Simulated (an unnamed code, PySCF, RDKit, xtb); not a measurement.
# Solving CHOSn, step by step, part 2 of 2

Given the formula CHOSn (odd number of electrons) and nothing else, which arrangement of the atoms is the most stable in the gas at 298.15 K, and what are its properties?

xtb, the unnamed code and PySCF; isolated molecules.

## 12. Density, orbitals and dipole (PBE0/def2-TZVPD)

input.yaml reads:

```yaml
crystal:
  periodic: [false, false, false]
  atoms:
    - {symbol: C, position_ang: [-2.466644, -1.041891, 3.137537]}
    - {symbol: O, position_ang: [-2.603217, -2.175970, 3.167142]}
    - {symbol: Sn, position_ang: [-2.207231, 1.218873, 3.249259]}
    - {symbol: H, position_ang: [-2.099036, 0.997045, 1.475631]}
basis:
  gaussian: {orbitals: def2-TZVPD}
magnetization: {spin_polarized: true, initial_magnetization: 1}
hamiltonian: {xc: pbe0}
output: {forces: true, orbitals: {seedname: orbitals}}
```

Command:

```
$ dft run input.yaml --threads 1 --pin off --max-ram 2610MiB --events-out events.jsonl --progress --plain --runs-dir runs
```

Output, cut to the lines that bear on the results:

```text
Warning: RAYON_NUM_THREADS=1 ignored (pool sized by the plan → 1); use --threads N
Functional definition: PBE0
  name "PBE0"
[...]
897 factors; their error is unknown
[...]
mean field -8928.50253474 eV, -328.1164161954 hartree, gradient 4.8e-5 eV, S^2 0.753567; 0 other end points of the search recorded, 0 dependent functions left out
[...]
reference -8928.50256983 eV, -328.1164174847 hartree; 19, 18 occupied and 123, 124 virtual orbitals, 897 factors
Total energy: -8928.50256983 eV, -328.1164174847 hartree
Atom 0 at    -2.466644    -1.041891     3.137537 Å, force    -0.076710    -0.638344     0.015440 eV/Å
Atom 1 at    -2.603217    -2.175970     3.167142 Å, force     0.114527     0.952609    -0.022828 eV/Å
Atom 2 at    -2.207231     1.218873     3.249259 Å, force    -0.022690    -0.310585    -0.186341 eV/Å
Atom 3 at    -2.099036     0.997045     1.475631 Å, force    -0.015127    -0.003681     0.193730 eV/Å
Dipole moment:     0.000463     0.072454     0.107127 e Å
```

It took 4.2 s on 1 thread of Intel Xeon 6975P-C (Granite Rapids), shared host.

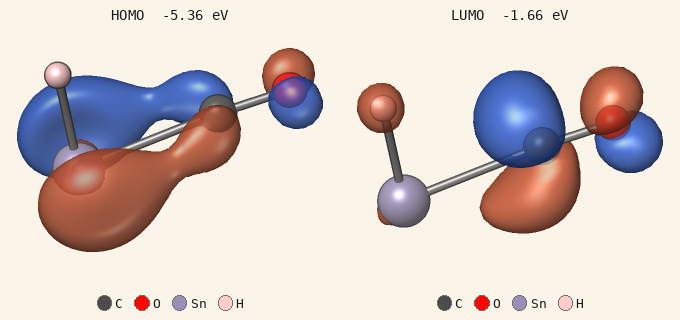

Frontier orbitals of this run (spin up), surfaces at ±0.2 Å^-3/2.

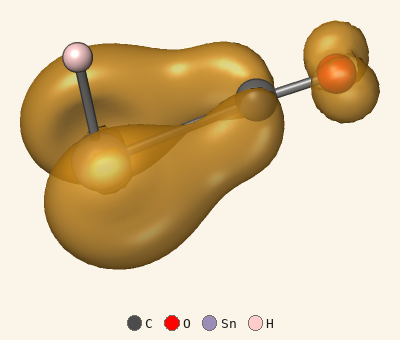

Spin density, surfaces at ±0.03 e/Å³.

## 13. Frequencies after a tight-binding relaxation (GFN2-xTB)

start.xyz reads:

```xyz
4
c077a
C     -2.466644    -1.041891     3.137537
O     -2.603217    -2.175970     3.167142
Sn    -2.207231     1.218873     3.249259
H     -2.099036     0.997045     1.475631
```

Command:

```
$ xtb start.xyz --gfn 2 --ohess tight --uhf 1
```

Output, cut to the lines that bear on the results:

```text
* xtb version 6.7.1
[...]
          :  # basis functions                  19          :
[...]
          :  # electrons                        15          :
[...]
          :  Hamiltonian                  GFN2-xTB          :
[...]
          :  net charge                          0          :
          :  unpaired electrons                  1          :
[...]
   *** convergence criteria satisfied after 15 iterations ***
[...]
   *** GEOMETRY OPTIMIZATION CONVERGED AFTER 7 ITERATIONS ***
[...]
   *** convergence criteria satisfied after 3 iterations ***
[...]
         ::                     SUMMARY                     ::
         :::::::::::::::::::::::::::::::::::::::::::::::::::::
         :: total energy              -8.756863548544 Eh    ::
         :: gradient norm              0.000159777021 Eh/a0 ::
         :: HOMO-LUMO gap              1.039767586821 eV    ::
         ::.................................................::
         :: SCC energy                -8.819872692060 Eh    ::
         :: -> isotropic ES            0.006872837278 Eh    ::
         :: -> anisotropic ES          0.003193757648 Eh    ::
         :: -> anisotropic XC          0.001301601929 Eh    ::
         :: -> dispersion             -0.001965694715 Eh    ::
         :: repulsion energy           0.063009143516 Eh    ::
         :: add. restraining           0.000000000000 Eh    ::
         :: total charge              -0.000000000000 e     ::
         :::::::::::::::::::::::::::::::::::::::::::::::::::::
[...]
         8        1.0000           -0.3211744              -8.7396 (HOMO)
         9                         -0.2829637              -7.6998 (LUMO)
[...]
     #   Z          covCN         q      C6AA      α(0)
     1   6 C        1.739     0.112    28.527     8.640
     2   8 O        0.856    -0.141    17.133     5.550
     3  50 Sn       1.778     0.113   466.508    46.412
     4   1 H        0.894    -0.084     5.052     3.517
[...]
molecular dipole:
                 x           y           z       tot (Debye)
 q only:        0.032       0.452       0.289
   full:        0.032       0.805       0.832       2.943
molecular quadrupole (traceless):
[...]
          | TOTAL ENERGY               -8.756863548542 Eh   |
          | TOTAL ENTHALPY             -8.740689757807 Eh   |
          | TOTAL FREE ENERGY          -8.774146635264 Eh   |
          | GRADIENT NORM               0.000159452112 Eh/α |
[...]
```

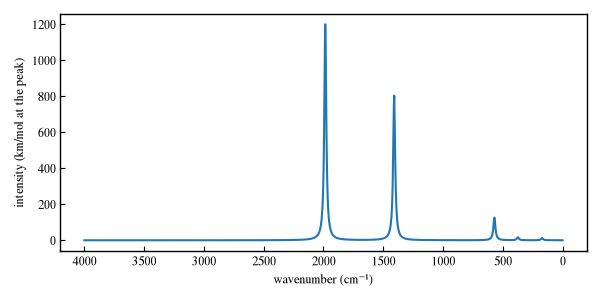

Harmonic infrared spectrum, unscaled, lines broadened by 10 cm⁻¹.

## 14. Electronic excitations (TD-B3LYP/def2-SVPD)

input.xyz reads:

```xyz
4
CHOSn
C     -2.466644    -1.041891     3.137537
O     -2.603217    -2.175970     3.167142
Sn    -2.207231     1.218873     3.249259
H     -2.099036     0.997045     1.475631
```

job.py reads:

```python
# O=[C]=[SnH]
from pyscf import gto, dft, tdscf

molecule = gto.M(
    atom='input.xyz',
    basis='def2-svpd',
    verbose=3,
    max_memory=1860,
    ecp={'Sn': 'def2-svp'},
    charge=0,
    spin=1,
)

calc0 = dft.UKS(molecule)
calc0.xc = 'b3lyp'
calc0 = calc0.density_fit(auxbasis='def2-universal-jkfit')
calc0.grids.level = 2
calc0.max_cycle = 100
calc0.kernel()
if not calc0.converged:
    calc0 = calc0.newton().run(calc0.mo_coeff, calc0.mo_occ)

e_tot = calc0.e_tot
print('E = %.10f Eh' % e_tot)

td = tdscf.TDA(calc0)
td.nstates = 5
td.kernel()
td.analyze()
roots = td.e * 27.211386
osc = td.oscillator_strength()
print('state   eV      nm      f')
for i, (w, f) in enumerate(zip(roots, osc), 1):
    print('%3d %9.4f %8.1f %9.5f' % (i, w, 1239.842 / w, f))
```

Command:

```
$ OMP_NUM_THREADS=1 python job.py
```

Output:

```text
WARN: HOMO -0.741888204516744 >= LUMO -0.741888204516745

WARN: HOMO -0.0211246232120035 >= LUMO -0.0201608647624886

converged SCF energy = -328.181872706738  <S^2> = 0.7520021  2S+1 = 2.0020011
E = -328.1818727067 Eh
Excitation energies (eV)
[1.84714904 2.69102607 2.91871554 3.0881867  3.78709987]

** Excitation energies and oscillator strengths **
state   eV      nm      f
  1    1.8471    671.2   0.00020
  2    2.6910    460.7   0.00397
  3    2.9187    424.8   0.08818
  4    3.0882    401.5   0.00040
  5    3.7871    327.4   0.00056
```

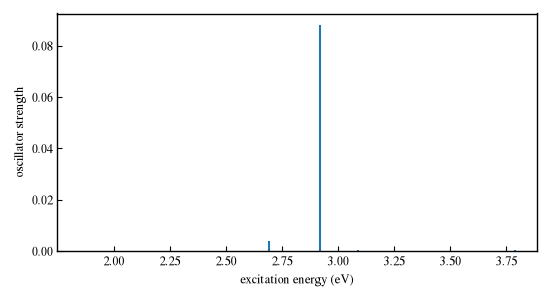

Vertical excitations as sticks.

The roots found:

| excited state | energy (eV) | strength |
| --- | --- | --- |
| 1 | 1.847 | 0.0002 |
| 2 | 2.691 | 0.0040 |
| 3 | 2.919 | 0.0882 |
| 4 | 3.088 | 0.0004 |
| 5 | 3.787 | 0.0006 |

## 15. The cation at the same geometry (PBE0/def2-TZVPD)

Edit input.yaml of step 12 so:

```diff
@@ -8,5 +8,6 @@
 basis:
-  gaussian: {orbitals: def2-TZVPD}
-magnetization: {spin_polarized: true, initial_magnetization: 1}
-hamiltonian: {xc: pbe0}
-output: {forces: true, orbitals: {seedname: orbitals}}
+  gaussian:
+    orbitals: def2-TZVPD
+total_charge: 1
+hamiltonian:
+  xc: {name: PBE0}
```

Command:

```
$ dft run input.yaml --threads 1 --pin off --max-ram 2610MiB --events-out events.jsonl --progress --plain --runs-dir runs
```

Output:

```text
Warning: RAYON_NUM_THREADS=1 ignored (pool sized by the plan → 1); use --threads N
[... 2 set-up lines as earlier in the session ...]
  parameter a = 0.25
  parameter kappa = 0.804
  parameter beta = 0.06672455060314922
  exchange = (1 - a)*pbe_x(kappa = kappa, mu = beta*pi^2/3) + a*exact_x
  correlation = pbe_c(beta = beta)
897 factors; their error is unknown
mean field evaluation 1: about -8889.0242 eV, gradient 1.1e2 eV
mean field evaluation 2: about -8495.1690 eV, gradient 2.4e2 eV
mean field evaluation 4: about -8916.0202 eV, gradient 5.4e1 eV
mean field evaluation 8: about -8921.0242 eV, gradient 4.4e-1 eV
mean field evaluation 16: about -8921.1151 eV, gradient 1.3e-4 eV
mean field -8921.11514027 eV, -327.8449344559 hartree, gradient 2.7e-5 eV, S^2 0.000000; 0 other end points of the search recorded, 0 dependent functions left out
reference -8921.11517135 eV, -327.8449355982 hartree; 18, 18 occupied and 124, 124 virtual orbitals, 897 factors
Total energy: -8921.11517135 eV, -327.8449355982 hartree
```

It took 1.6 s on 1 thread of Intel Xeon 6975P-C (Granite Rapids), shared host.

Difference from the parent: 7.39 eV. Only this spin of the product was run; a higher spin can lie lower.

## 16. The anion at the same geometry (PBE0/def2-TZVPD)

Edit input.yaml of step 15 so:

```diff
@@ -8,6 +8,5 @@
 basis:
-  gaussian:
-    orbitals: def2-TZVPD
-total_charge: 1
-hamiltonian:
-  xc: {name: PBE0}
+  gaussian: {orbitals: def2-TZVPD}
+total_charge: -1
+hamiltonian: {xc: pbe0}
+scf: {lower_state_search: "off"}
```

Command:

```
$ dft run input.yaml --threads 1 --pin off --max-ram 2610MiB --events-out events.jsonl --progress --plain --runs-dir runs
```

Output, cut to the lines that bear on the results:

```text
Warning: RAYON_NUM_THREADS=1 ignored (pool sized by the plan → 1); use --threads N
[... 2 set-up lines as earlier in the session ...]
[...]
897 factors; their error is unknown
[...]
mean field -8929.56237671 eV, -328.1553646695 hartree, gradient 2.7e-6 eV, S^2 0.000000; 0 other end points of the search recorded, 0 dependent functions left out
reference -8929.56240809 eV, -328.1553658226 hartree; 19, 19 occupied and 123, 123 virtual orbitals, 897 factors
Total energy: -8929.56240809 eV, -328.1553658226 hartree
Checks for a lower state left out: stability, starts, cluster_reference, orbital_swaps, neighbouring_geometries, increment
```

Wall time 1.2 s (1 thread of Intel Xeon 6975P-C (Granite Rapids), shared host).

Parent less the species with the added electron: 1.06 eV.

## 17. The quartet at the same geometry (PBE0/def2-TZVPD)

input.yaml reads:

```yaml
basis:
  gaussian:
    orbitals: def2-TZVPD
crystal:
  periodic: [false, false, false]
  atoms:
    - {symbol: C, position_ang: [-2.466644, -1.041891, 3.137537]}
    - {symbol: O, position_ang: [-2.603217, -2.175970, 3.167142]}
    - {symbol: Sn, position_ang: [-2.207231, 1.218873, 3.249259]}
    - {symbol: H, position_ang: [-2.099036, 0.997045, 1.475631]}
magnetization:
  spin_polarized: true
  initial_magnetization: 3
hamiltonian:
  xc: pbe0
```

Command:

```
$ dft run input.yaml --threads 1 --pin off --max-ram 2610MiB --events-out events.jsonl --progress --plain --runs-dir runs
```

Output, cut to the lines that bear on the results:

```text
Warning: RAYON_NUM_THREADS=1 ignored (pool sized by the plan → 1); use --threads N
[... 7 set-up lines as earlier in the session ...]
897 factors; their error is unknown
mean field evaluation 1: about -8912.4148 eV, gradient 4.5e1 eV
mean field evaluation 2: about -8710.7256 eV, gradient 1.7e2 eV
mean field evaluation 4: about -8923.0870 eV, gradient 2.2e1 eV
mean field evaluation 8: about -8924.8157 eV, gradient 1.8e-1 eV
mean field evaluation 16: about -8924.9069 eV, gradient 2.7e-3 eV
mean field evaluation 32: about -8924.6335 eV, gradient 1.4e0 eV
mean field -8924.90685729 eV, -327.9842774862 hartree, gradient 4.1e-5 eV, S^2 3.763653; 4 other end points of the search recorded, 0 dependent functions left out
reference -8924.90689458 eV, -327.9842788568 hartree; 20, 17 occupied and 122, 125 virtual orbitals, 897 factors
Total energy: -8924.90689458 eV, -327.9842788568 hartree
```

Run time: 5.4 s. Hardware: 1 thread of Intel Xeon 6975P-C (Granite Rapids), shared host.

It lies 3.60 eV above the doublet.

## 18. Stability of the SCF solution (PBE0/def2-SVP)

input.py reads:

```python
from pyscf import gto, dft

mol = gto.Mole()
mol.atom = [
    ('C', (-2.466644, -1.041891, 3.137537)),
    ('O', (-2.603217, -2.175970, 3.167142)),
    ('Sn', (-2.207231, 1.218873, 3.249259)),
    ('H', (-2.099036, 0.997045, 1.475631)),
]
mol.ecp = {'Sn': 'def2-svp'}
mol.spin = 1
mol.verbose = 3
mol.max_memory = 1860
mol.basis = 'def2-svp'
mol.build()

mf = dft.UKS(mol, xc='pbe0')
mf = mf.density_fit(auxbasis='def2-universal-jkfit')
mf.grids.level = 3
mf.max_cycle = 100
mf.kernel()
if not mf.converged:
    mf = mf.newton().run(mf.mo_coeff, mf.mo_occ)

e_tot = mf.e_tot
print('E(%s) = %.9f' % ('PBE0', e_tot))
mo_i, mo_e, stable_i, stable_e = mf.stability(internal=True, external=True, return_status=True)
print('stable: internal', stable_i, 'external', stable_e)
```

Command:

```
$ OMP_NUM_THREADS=1 python input.py
```

Output:

```text
WARN: HOMO -0.745718738745481 >= LUMO -0.745718738745481

converged SCF energy = -327.975029477093  <S^2> = 0.75308865  2S+1 = 2.0030863
E(PBE0) = -327.975029477
<class 'pyscf.df.df_jk.DFUKS'> wavefunction is stable in the internal stability analysis
<class 'pyscf.df.df_jk.DFUKS'> wavefunction is stable in the real -> complex stability analysis
<class 'pyscf.df.df_jk.DFUKS'> wavefunction has an UHF/UKS -> GHF/GKS instability
stable: internal True external False
```

The stability test raises a flag; for an open shell a flag towards a general spinor solution can be the free rotation of the spin.

## 19. Outcome

What follows sums up all 2 parts.

```
                                                        quantity                                                                   value
                                          lowest structure found                                              [O][C][SnH] ‡, doublet, Cs
                                                   next finalist                       [O][CH][Sn] ‡, doublet, 15.3 kcal/mol higher in G
                       share at equilibrium, among the finalists                                                                 100.0 %
                                                          funnel  34 starts, 6 minima at GFN2-xTB, 4 screening runs, 3 relaxed, 2 ranked
harmonic wavenumbers, lowest and highest (B3LYP-D3(BJ)/def2-SVP)                                                       197 and 2094 cm⁻¹
                             rotational constants, same geometry                                            5.326, 0.08283, 0.08156 cm⁻¹
                                 dipole moment (PBE0/def2-TZVPD)                                                                  0.62 D
            HOMO energy (highest over α and β) (PBE0/def2-TZVPD)                                                                -5.36 eV
             LUMO energy (lowest over α and β) (PBE0/def2-TZVPD)                                                                -2.81 eV
                          lowest excitation (TD-B3LYP/def2-SVPD)                                                     1.85 eV (f = 0.000)
                    strongest of the states computed, same level                                                     2.92 eV (f = 0.088)
              vertical ionisation energy (to the singlet cation)                                                                 7.39 eV
                                      vertical electron affinity                                                                 1.06 eV
                                   vertical quartet less doublet                                                                +3.60 eV
```

The lowest structure found is `[O][C][SnH]` ‡. The margin of 15.3 kcal/mol over the next finalist is beyond the usual error of the last level; it says nothing of structures that weren't ranked. B3LYP-D3(BJ)/def2-SVP, HF/def2-TZVP and MP2/def2-TZVP already put its bonding pattern lowest among the structures in one piece. Spin-orbit coupling, which matters for elements this heavy, is left out. The stability test raises a flag; for an open shell a flag towards a general spinor solution can be the free rotation of the spin. The search is not exhaustive (a finite list of starts, one conformer a finalist), so a lower isomer can't be ruled out.

‡ marks the bonded skeleton alone, with all bonds drawn single: no Lewis structure was assigned that passes a check against the bond lengths.
